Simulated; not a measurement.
# C7H8OSi (SMILES C1=C[C@H]2C=C[Si@H](C=C2)O1), step by step

Aim: a series of 10 runs (HF/STO-3G, UHF/STO-3G, HF/3-21G, UHF/3-21G, HF/6-31G*) of C7H8OSi. 

Program for the calculation: unnamed code.

## (1) Starting point

The species is C7H8OSi (17 atoms), meant as a singlet with charge 0. SMILES: `C1=C[C@H]2C=C[Si@H](C=C2)O1`. The shape is that of a GFN2-xTB optimisation. The run starts from this shape.

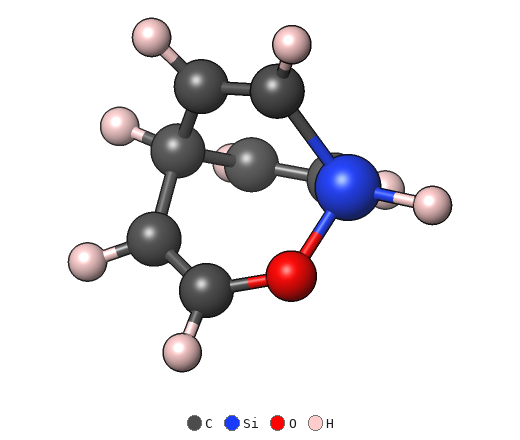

Viewed from a chosen angle; carbon dark grey, silicon blue, oxygen red, hydrogen pink.

## (2) A geometry optimisation at HF/STO-3G (run 1)

Input file input.yaml:

```yaml
crystal:
  periodic: [false, false, false]
  atoms:
    - {symbol: C, position_ang: [-0.712480, -1.787710, 0.000000]}
    - {symbol: C, position_ang: [-1.463190, -0.692980, 0.000000]}
    - {symbol: C, position_ang: [-0.974110, 0.746540, -0.000000]}
    - {symbol: C, position_ang: [-0.182880, 0.993460, 1.262520]}
    - {symbol: C, position_ang: [1.043590, 0.513140, 1.431360]}
    - {symbol: Si, position_ang: [1.636060, -0.553320, -0.000000]}
    - {symbol: C, position_ang: [1.043590, 0.513140, -1.431360]}
    - {symbol: C, position_ang: [-0.182880, 0.993460, -1.262520]}
    - {symbol: O, position_ang: [0.632490, -1.869280, -0.000000]}
    - {symbol: H, position_ang: [-1.174010, -2.769640, 0.000000]}
    - {symbol: H, position_ang: [-2.533590, -0.830010, -0.000000]}
    - {symbol: H, position_ang: [-1.852770, 1.397450, -0.000000]}
    - {symbol: H, position_ang: [-0.688340, 1.569390, 2.028920]}
    - {symbol: H, position_ang: [1.581610, 0.700160, 2.348370]}
    - {symbol: H, position_ang: [2.933610, -1.193370, -0.000000]}
    - {symbol: H, position_ang: [1.581610, 0.700160, -2.348370]}
    - {symbol: H, position_ang: [-0.688340, 1.569390, -2.028920]}
basis:
  gaussian: {orbitals: STO-3G}
hamiltonian: {xc: hf}
relax: {f_tol: 0.002}
output: {orbitals: {seedname: orbitals}}
```

Run with:

```console
$ dft run input.yaml --threads 8 --pin off --max-ram 17400MiB --events-out events.jsonl --progress --plain --runs-dir runs
```

Standard output, cut to the lines that bear on the results:

```text
Warning: RAYON_NUM_THREADS=8 ignored (pool sized by the plan → 8); use --threads N
[...]
Functional definition: HF
  name "HF"
[...]
868 factors; integrals over basis functions are off by at most 1.5e-5 eV
[...]
mean field -17031.52278149 eV, -625.8969178389 hartree, gradient 4.5e-5 eV, S^2 0.000000; 0 other end points of the search recorded, 0 dependent functions left out
[...]
reference -17031.52278149 eV, -625.8969178389 hartree; 36, 36 occupied and 21, 21 virtual orbitals, 868 factors
relax step   1: F+E_penalty+E_count = -17031.52278149 eV  Δ(F+E_penalty+E_count) = +0.000e0 eV  max|allowed force component| = 1.958e0 eV/Å  Δτ_max = 0.0000 Å  (34 SCF iters, accepted)
[...]
relax step   3: F+E_penalty+E_count = -17031.81673737 eV  Δ(F+E_penalty+E_count) = -3.402e-2 eV  max|allowed force component| = 4.758e-1 eV/Å  Δτ_max = 0.0596 Å  (29 SCF iters, accepted)
[...]
relax step   5: F+E_penalty+E_count = -17031.83050004 eV  Δ(F+E_penalty+E_count) = -2.274e-3 eV  max|allowed force component| = 5.320e-2 eV/Å  Δτ_max = 0.0108 Å  (30 SCF iters, accepted)
[...]
relax step   7: F+E_penalty+E_count = -17031.83078167 eV  Δ(F+E_penalty+E_count) = -5.901e-6 eV  max|allowed force component| = 1.318e-2 eV/Å  Δτ_max = 0.0032 Å  (31 SCF iters, accepted)
[...]
relax step   8: F+E_penalty+E_count = -17031.83081264 eV  Δ(F+E_penalty+E_count) = -3.097e-5 eV  max|allowed force component| = 3.319e-3 eV/Å  Δτ_max = 0.0012 Å  (31 SCF iters, accepted)
[...]
Atom 0 at    -0.732568    -1.810994     0.000000 Å, force    -0.000867    -0.000874     0.000000 eV/Å
Atom 1 at    -1.482528    -0.721937     0.000000 Å, force     0.000595     0.000750     0.000000 eV/Å
Atom 2 at    -0.985911     0.739822    -0.000000 Å, force    -0.000528     0.000217     0.000000 eV/Å
Atom 3 at    -0.158378     1.008235     1.278578 Å, force    -0.000152    -0.000037    -0.000167 eV/Å
Atom 4 at     1.031571     0.476515     1.430740 Å, force    -0.000106    -0.000147    -0.000320 eV/Å
Atom 5 at     1.578365    -0.543544    -0.000000 Å, force     0.000438    -0.000475     0.000000 eV/Å
Atom 6 at     1.031571     0.476515    -1.430740 Å, force    -0.000106    -0.000147     0.000320 eV/Å
Atom 7 at    -0.158378     1.008235    -1.278578 Å, force    -0.000152    -0.000037     0.000167 eV/Å
Atom 8 at     0.639769    -1.956008     0.000000 Å, force     0.000655     0.000666     0.000000 eV/Å
Atom 9 at    -1.229846    -2.782224     0.000000 Å, force     0.000094    -0.000059     0.000000 eV/Å
Atom 10 at    -2.553643    -0.856032    -0.000000 Å, force    -0.000104    -0.000212     0.000000 eV/Å
Atom 11 at    -1.857001     1.390081    -0.000000 Å, force    -0.000081    -0.000068     0.000000 eV/Å
Atom 12 at    -0.634728     1.625569     2.033677 Å, force     0.000153     0.000169     0.000144 eV/Å
Atom 13 at     1.604835     0.641741     2.330680 Å, force     0.000205    -0.000085     0.000294 eV/Å
Atom 14 at     2.936732    -0.963304     0.000000 Å, force    -0.000401     0.000256     0.000000 eV/Å
Atom 15 at     1.604835     0.641741    -2.330680 Å, force     0.000205    -0.000085    -0.000294 eV/Å
Atom 16 at    -0.634728     1.625569    -2.033677 Å, force     0.000153     0.000169    -0.000144 eV/Å
Dipole moment:     0.057946     0.211056     0.000000 e Å
```

Wall time 6 s (8 threads of Intel Xeon Platinum 8375C at 2.90GHz (Ice Lake), shared host); peak memory 0.16 GiB.

Steps, from the record of the run:

```tsv
step	energy from the first frame kept (eV)	largest force (eV/Å)
1	0.0000	2.2291
2	-0.2599	1.0759
3	-0.2940	0.4830
4	-0.3054	0.1681
5	-0.3077	0.0701
6	-0.3080	0.0238
7	-0.3080	0.0166
8	-0.3080	0.0034
9	-0.3080	0.0012
```

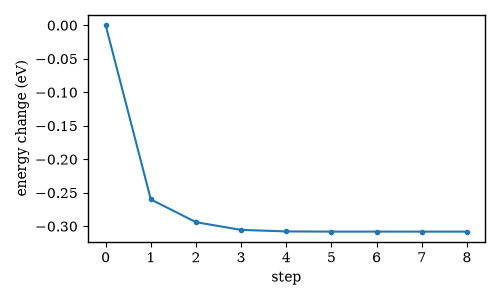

Energy along the run.

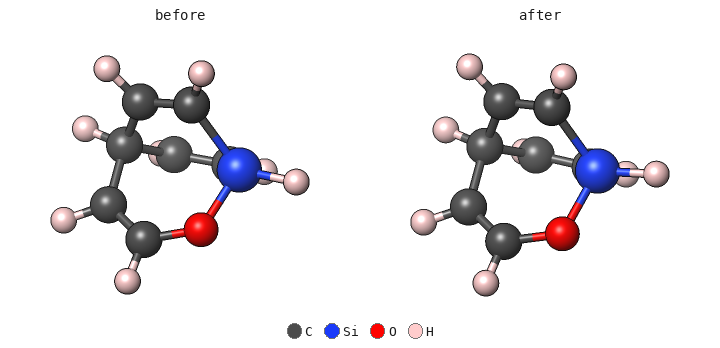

Before and after, at one scale.

After the run. Some bond lengths: C1–C2 1.322 Å, C2–C3 1.544 Å, C3–C4 1.546 Å, C4–C5 1.312 Å, C5–Si6 1.840 Å, Si6–C7 1.840 Å, C3–C8 1.546 Å, C7–C8 1.312 Å, C1–O9 1.380 Å, Si6–O9 1.696 Å, C1–H10 1.091 Å, C2–H11 1.079 Å, C3–H12 1.087 Å, C4–H13 1.085 Å, C5–H14 1.080 Å, Si6–H15 1.422 Å. Some angles: C1–C2–C3 126.7°, C2–C1–O9 130.6°, C2–C3–C4 109.7°, C2–C3–C8 109.7°, C4–C3–C8 111.5°, C3–C4–C5 120.7°, C4–C5–Si6 113.8°, C5–Si6–C7 102.1°, C5–Si6–O9 107.3°, C7–Si6–O9 107.3°.

## (3) The harmonic vibrations at HF/STO-3G (run 2)

Input file in.yaml:

```yaml
crystal:
  periodic: [false, false, false]
  atoms:
    - {symbol: C, position_ang: [-0.732568, -1.810994, 0.000000]}
    - {symbol: C, position_ang: [-1.482528, -0.721937, 0.000000]}
    - {symbol: C, position_ang: [-0.985911, 0.739822, -0.000000]}
    - {symbol: C, position_ang: [-0.158378, 1.008235, 1.278578]}
    - {symbol: C, position_ang: [1.031571, 0.476515, 1.430740]}
    - {symbol: Si, position_ang: [1.578365, -0.543544, -0.000000]}
    - {symbol: C, position_ang: [1.031571, 0.476515, -1.430740]}
    - {symbol: C, position_ang: [-0.158378, 1.008235, -1.278578]}
    - {symbol: O, position_ang: [0.639769, -1.956008, 0.000000]}
    - {symbol: H, position_ang: [-1.229846, -2.782224, 0.000000]}
    - {symbol: H, position_ang: [-2.553643, -0.856032, -0.000000]}
    - {symbol: H, position_ang: [-1.857001, 1.390081, -0.000000]}
    - {symbol: H, position_ang: [-0.634728, 1.625569, 2.033677]}
    - {symbol: H, position_ang: [1.604835, 0.641741, 2.330680]}
    - {symbol: H, position_ang: [2.936732, -0.963304, 0.000000]}
    - {symbol: H, position_ang: [1.604835, 0.641741, -2.330680]}
    - {symbol: H, position_ang: [-0.634728, 1.625569, -2.033677]}
basis:
  gaussian:
    orbitals: STO-3G
hamiltonian:
  xc: hf
phonons:
  temperatures: {t_min: 298.15, t_max: 298.15, t_step: 1}
```

Run with:

```console
$ dft run in.yaml --threads 8 --pin off --max-ram 17400MiB --events-out events.jsonl --progress --plain --runs-dir runs
```

Standard output, cut to the lines that bear on the results:

```text
Warning: RAYON_NUM_THREADS=8 ignored (pool sized by the plan → 8); use --threads N
[... 2 set-up lines as earlier in the session ...]
[...]
867 factors; integrals over basis functions are off by at most 1.2e-5 eV
[...]
mean field -17031.83085943 eV, -625.9082394946 hartree, gradient 4.8e-5 eV, S^2 0.000000; 0 other end points of the search recorded, 0 dependent functions left out
[...]
reference -17031.83085943 eV, -625.9082394946 hartree; 36, 36 occupied and 21, 21 virtual orbitals, 867 factors
[...]
867 factors; integrals over basis functions are off by at most 1.2e-5 eV
[...]
mean field -17031.83056898 eV, -625.9082288206 hartree, gradient 2.5e-6 eV, S^2 0.000000; 0 other end points of the search recorded, 0 dependent functions left out
[...]
reference -17031.83056898 eV, -625.9082288206 hartree; 36, 36 occupied and 21, 21 virtual orbitals, 867 factors
[...]
867 factors; integrals over basis functions are off by at most 1.2e-5 eV
[...]
Atom 7 at    -0.158378     1.008235    -1.278578 Å, force    -0.000094    -0.000036     0.000119 eV/Å
Atom 8 at     0.639769    -1.956008     0.000000 Å, force     0.000652     0.000687     0.000000 eV/Å
Atom 9 at    -1.229846    -2.782224     0.000000 Å, force     0.000071    -0.000064     0.000000 eV/Å
Atom 10 at    -2.553643    -0.856032    -0.000000 Å, force    -0.000133    -0.000217     0.000000 eV/Å
Atom 11 at    -1.857001     1.390081     0.000000 Å, force    -0.000111    -0.000072     0.000000 eV/Å
Atom 12 at    -0.634728     1.625569     2.033677 Å, force     0.000187     0.000174     0.000132 eV/Å
Atom 13 at     1.604835     0.641741     2.330680 Å, force     0.000224    -0.000083     0.000318 eV/Å
Atom 14 at     2.936732    -0.963304     0.000000 Å, force    -0.000403     0.000275     0.000000 eV/Å
Atom 15 at     1.604835     0.641741    -2.330680 Å, force     0.000224    -0.000083    -0.000318 eV/Å
Atom 16 at    -0.634728     1.625569    -2.033677 Å, force     0.000187     0.000174    -0.000132 eV/Å
Dipole moment:     0.057940     0.211062     0.000000 e Å
[...]
```

Run time: 26 s. Hardware: 8 threads of Intel Xeon Platinum 8375C at 2.90GHz (Ice Lake), shared host; peak memory 0.16 GiB.

Runs 3 to 8 aren't shown in full; the table further down has their settings and results.

## (4) A structure relaxation at HF/6-31G(d) (Cartesian functions) (run 9)

Input file job.yaml:

```yaml
crystal:
  periodic: [false, false, false]
  atoms:
    - {symbol: C, position_ang: [-0.712480, -1.787710, 0.000000]}
    - {symbol: C, position_ang: [-1.463190, -0.692980, 0.000000]}
    - {symbol: C, position_ang: [-0.974110, 0.746540, -0.000000]}
    - {symbol: C, position_ang: [-0.182880, 0.993460, 1.262520]}
    - {symbol: C, position_ang: [1.043590, 0.513140, 1.431360]}
    - {symbol: Si, position_ang: [1.636060, -0.553320, -0.000000]}
    - {symbol: C, position_ang: [1.043590, 0.513140, -1.431360]}
    - {symbol: C, position_ang: [-0.182880, 0.993460, -1.262520]}
    - {symbol: O, position_ang: [0.632490, -1.869280, -0.000000]}
    - {symbol: H, position_ang: [-1.174010, -2.769640, 0.000000]}
    - {symbol: H, position_ang: [-2.533590, -0.830010, -0.000000]}
    - {symbol: H, position_ang: [-1.852770, 1.397450, -0.000000]}
    - {symbol: H, position_ang: [-0.688340, 1.569390, 2.028920]}
    - {symbol: H, position_ang: [1.581610, 0.700160, 2.348370]}
    - {symbol: H, position_ang: [2.933610, -1.193370, -0.000000]}
    - {symbol: H, position_ang: [1.581610, 0.700160, -2.348370]}
    - {symbol: H, position_ang: [-0.688340, 1.569390, -2.028920]}
basis:
  gaussian:
    orbitals: "6-31G*"
hamiltonian:
  xc: hf
relax:
  f_tol: 0.002
output: {orbitals: {seedname: orbitals}}
```

Run with:

```console
$ dft run job.yaml --threads 8 --pin off --max-ram 17400MiB --events-out events.jsonl --progress --plain --runs-dir runs
```

Standard output, cut to the lines that bear on the results:

```text
Warning: RAYON_NUM_THREADS=8 ignored (pool sized by the plan → 8); use --threads N
[...]
[... 2 set-up lines as earlier in the session ...]
[...]
1740 factors; integrals over basis functions are off by at most 5.0e-4 eV
[...]
mean field -17237.94818439 eV, -633.4829114753 hartree, gradient 2.4e-5 eV, S^2 0.000000; 0 other end points of the search recorded, 0 dependent functions left out
[...]
reference -17237.94818439 eV, -633.4829114753 hartree; 36, 36 occupied and 119, 119 virtual orbitals, 1740 factors
relax step   1: F+E_penalty+E_count = -17237.94818439 eV  Δ(F+E_penalty+E_count) = +0.000e0 eV  max|allowed force component| = 9.155e-1 eV/Å  Δτ_max = 0.0000 Å  (38 SCF iters, accepted)
[...]
relax step   3: F+E_penalty+E_count = -17238.07229932 eV  Δ(F+E_penalty+E_count) = -1.216e-2 eV  max|allowed force component| = 2.143e-1 eV/Å  Δτ_max = 0.0397 Å  (37 SCF iters, accepted)
[...]
Atom 7 at    -0.160929     0.986942    -1.281966 Å, force     0.000072    -0.000466    -0.000088 eV/Å
Atom 8 at     0.593906    -1.860779     0.000000 Å, force     0.000350    -0.000318     0.000000 eV/Å
Atom 9 at    -1.204741    -2.766092     0.000000 Å, force    -0.000268    -0.000009     0.000000 eV/Å
Atom 10 at    -2.565404    -0.833095     0.000000 Å, force    -0.000263     0.000050     0.000000 eV/Å
Atom 11 at    -1.813404     1.408241    -0.000000 Å, force    -0.000158     0.000205     0.000000 eV/Å
Atom 12 at    -0.673152     1.533260     2.059085 Å, force     0.000007     0.000329     0.000114 eV/Å
Atom 13 at     1.581084     0.654890     2.386337 Å, force    -0.000246    -0.000255     0.000128 eV/Å
Atom 14 at     2.979626    -1.032058    -0.000000 Å, force    -0.000106    -0.000166     0.000000 eV/Å
Atom 15 at     1.581084     0.654890    -2.386337 Å, force    -0.000246    -0.000255    -0.000128 eV/Å
Atom 16 at    -0.673152     1.533260    -2.059085 Å, force     0.000007     0.000329    -0.000114 eV/Å
Dipole moment:    -0.210216     0.266708    -0.000000 e Å
```

Wall time 17 s (8 threads of Intel Xeon Platinum 8375C at 2.90GHz (Ice Lake), shared host); peak memory 0.51 GiB.

Steps, from the record of the run:

```tsv
step	energy from the first frame kept (eV)	largest force (eV/Å)
1	0.0000	1.2601
2	-0.1120	0.4512
3	-0.1241	0.2662
4	-0.1270	0.1282
5	-0.1274	0.0450
6	-0.1274	0.0324
7	-0.1275	0.0047
8	-0.1275	0.0117
9	-0.1275	0.0026
10	-0.1275	0.0015
```

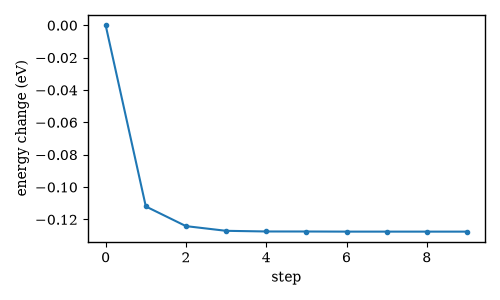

Energy along the run.

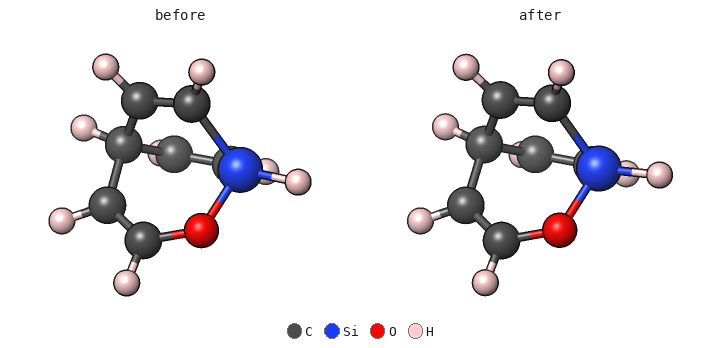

Before and after, at one scale.

After the run. Some bond lengths: C1–C2 1.325 Å, C2–C3 1.535 Å, C3–C4 1.532 Å, C4–C5 1.327 Å, C5–Si6 1.860 Å, Si6–C7 1.860 Å, C3–C8 1.532 Å, C7–C8 1.327 Å, C1–O9 1.348 Å, Si6–O9 1.678 Å, C1–H10 1.074 Å, C2–H11 1.075 Å, C3–H12 1.083 Å, C4–H13 1.079 Å, C5–H14 1.077 Å, Si6–H15 1.466 Å. Some angles: C1–C2–C3 125.2°, C2–C1–O9 127.3°, C2–C3–C4 109.5°, C2–C3–C8 109.5°, C4–C3–C8 113.7°, C3–C4–C5 122.2°, C4–C5–Si6 111.6°, C5–Si6–C7 102.9°, C5–Si6–O9 105.2°, C7–Si6–O9 105.2°.

## (5) Vibrational wavenumbers at HF/6-31G(d) (Cartesian functions) (run 10)

Input file job.yaml:

```yaml
basis:
  gaussian:
    orbitals: "6-31G*"
crystal:
  periodic: [false, false, false]
  atoms:
    - {symbol: C, position_ang: [-0.752640, -1.791585, 0.000000]}
    - {symbol: C, position_ang: [-1.499435, -0.697398, 0.000000]}
    - {symbol: C, position_ang: [-0.961636, 0.739948, -0.000000]}
    - {symbol: C, position_ang: [-0.160929, 0.986942, 1.281966]}
    - {symbol: C, position_ang: [1.062058, 0.502056, 1.455427]}
    - {symbol: Si, position_ang: [1.605577, -0.521499, -0.000000]}
    - {symbol: C, position_ang: [1.062058, 0.502056, -1.455427]}
    - {symbol: C, position_ang: [-0.160929, 0.986942, -1.281966]}
    - {symbol: O, position_ang: [0.593906, -1.860779, 0.000000]}
    - {symbol: H, position_ang: [-1.204741, -2.766092, 0.000000]}
    - {symbol: H, position_ang: [-2.565404, -0.833095, 0.000000]}
    - {symbol: H, position_ang: [-1.813404, 1.408241, -0.000000]}
    - {symbol: H, position_ang: [-0.673152, 1.533260, 2.059085]}
    - {symbol: H, position_ang: [1.581084, 0.654890, 2.386337]}
    - {symbol: H, position_ang: [2.979626, -1.032058, -0.000000]}
    - {symbol: H, position_ang: [1.581084, 0.654890, -2.386337]}
    - {symbol: H, position_ang: [-0.673152, 1.533260, -2.059085]}
hamiltonian:
  xc: hf
phonons:
  temperatures: {t_min: 298.15, t_max: 298.15, t_step: 1}
```

Run with:

```console
$ dft run job.yaml --threads 8 --pin off --max-ram 17400MiB --events-out events.jsonl --progress --plain --runs-dir runs
```

Standard output, cut to the lines that bear on the results:

```text
Warning: RAYON_NUM_THREADS=8 ignored (pool sized by the plan → 8); use --threads N
[... 2 set-up lines as earlier in the session ...]
[...]
1740 factors; integrals over basis functions are off by at most 5.4e-4 eV
[...]
mean field -17238.07570324 eV, -633.4875977067 hartree, gradient 2.3e-5 eV, S^2 0.000000; 0 other end points of the search recorded, 0 dependent functions left out
[...]
reference -17238.07570324 eV, -633.4875977067 hartree; 36, 36 occupied and 119, 119 virtual orbitals, 1740 factors
[...]
1740 factors; integrals over basis functions are off by at most 5.4e-4 eV
[...]
mean field -17238.07547599 eV, -633.4875893553 hartree, gradient 4.5e-6 eV, S^2 0.000000; 0 other end points of the search recorded, 0 dependent functions left out
[...]
reference -17238.07547599 eV, -633.4875893553 hartree; 36, 36 occupied and 119, 119 virtual orbitals, 1740 factors
[...]
Atom 7 at    -0.160929     0.986942    -1.281966 Å, force     0.000097    -0.000477    -0.000082 eV/Å
Atom 8 at     0.593906    -1.860779     0.000000 Å, force     0.000347    -0.000309     0.000000 eV/Å
Atom 9 at    -1.204741    -2.766092     0.000000 Å, force    -0.000262     0.000000     0.000000 eV/Å
Atom 10 at    -2.565404    -0.833095     0.000000 Å, force    -0.000250     0.000051     0.000000 eV/Å
Atom 11 at    -1.813404     1.408241     0.000000 Å, force    -0.000152     0.000195     0.000000 eV/Å
Atom 12 at    -0.673152     1.533260     2.059085 Å, force    -0.000002     0.000333     0.000117 eV/Å
Atom 13 at     1.581084     0.654890     2.386337 Å, force    -0.000248    -0.000252     0.000133 eV/Å
Atom 14 at     2.979626    -1.032058     0.000000 Å, force    -0.000106    -0.000166     0.000000 eV/Å
Atom 15 at     1.581084     0.654890    -2.386337 Å, force    -0.000248    -0.000252    -0.000133 eV/Å
Atom 16 at    -0.673152     1.533260    -2.059085 Å, force    -0.000002     0.000333    -0.000117 eV/Å
Dipole moment:    -0.210215     0.266708    -0.000000 e Å
[...]
```

Wall time 78 s (8 threads of Intel Xeon Platinum 8375C at 2.90GHz (Ice Lake), shared host); peak memory 0.51 GiB.

## (6) All runs side by side

```tsv
run	level	task	walk f tol	partner	energy (Eh)	dipole moment (D)	wall time
1	HF/STO-3G	optimise	0.002	base	-625.908238	1.05	6 s
2	HF/STO-3G	frequencies	–	base	-625.908239	1.05	26 s
3	UHF/STO-3G	energy	–	cation	-625.733203	–	1.4 s
4	UHF/STO-3G	optimise	–	cation	-625.762623	–	12 s
5	HF/3-21G	optimise	0.002	base	-630.073629	1.80	7.8 s
6	HF/3-21G	frequencies	–	base	-630.073628	1.80	36 s
7	UHF/3-21G	energy	–	cation	-629.800422	–	3.9 s
8	UHF/3-21G	optimise	–	cation	-629.823215	–	17 s
9	HF/6-31G* (Cartesian functions)	optimise	0.002	base	-633.487598	1.63	17 s
10	HF/6-31G* (Cartesian functions)	frequencies	–	base	-633.487598	1.63	78 s
```

## (7) Outcome

```
                                                                          quantity          value
                                                   run 10, HF/6-31G*: total energy  -633.48760 Eh
                                                  run 10, HF/6-31G*: dipole moment         1.63 D
                                       run 10, HF/6-31G*: largest force on an atom     0.002 eV/Å
                                     run 10, HF/6-31G*: lowest harmonic wavenumber       229 cm⁻¹
                                    run 10, HF/6-31G*: highest harmonic wavenumber      3396 cm⁻¹
                                              run 10, HF/6-31G*: zero-point energy   370.6 kJ/mol
                     vertical ionisation energy (to the doublet cation), HF/STO-3G       4.763 eV
                      vertical ionisation energy (to the doublet cation), HF/3-21G       7.434 eV
adiabatic ionisation energy (to the doublet cation, no zero-point term), HF/STO-3G       3.962 eV
 adiabatic ionisation energy (to the doublet cation, no zero-point term), HF/3-21G       6.814 eV
```

At HF/STO-3G: removing an electron at fixed nuclei costs 4.76 eV (460 kJ/mol). Its partner is spin-contaminated (⟨S²⟩ = 1.38 against 0.75), so the difference is in doubt. In a minimal basis such a difference can be off by several eV, whatever the method. At HF/3-21G: the vertical ionisation energy comes to 7.43 eV (171 kcal/mol). Its partner is spin-contaminated (⟨S²⟩ = 0.90 against 0.75), so the difference is in doubt. At HF/STO-3G: the adiabatic ionisation energy (to the doublet cation, no zero-point term) is 3.96 eV (91 kcal/mol). In runs 1, 2, 3, 4 the basis is minimal, so the values are rough. Spin contamination of the reference: run 4 ⟨S²⟩ = 1.72, run 3 ⟨S²⟩ = 1.38, run 8 ⟨S²⟩ = 0.91, run 7 ⟨S²⟩ = 0.90. Where it is this large, the reference is a mixture of spin states, and values that rest on it are in doubt. All runs together took 3.4 min, the longest 78 s.
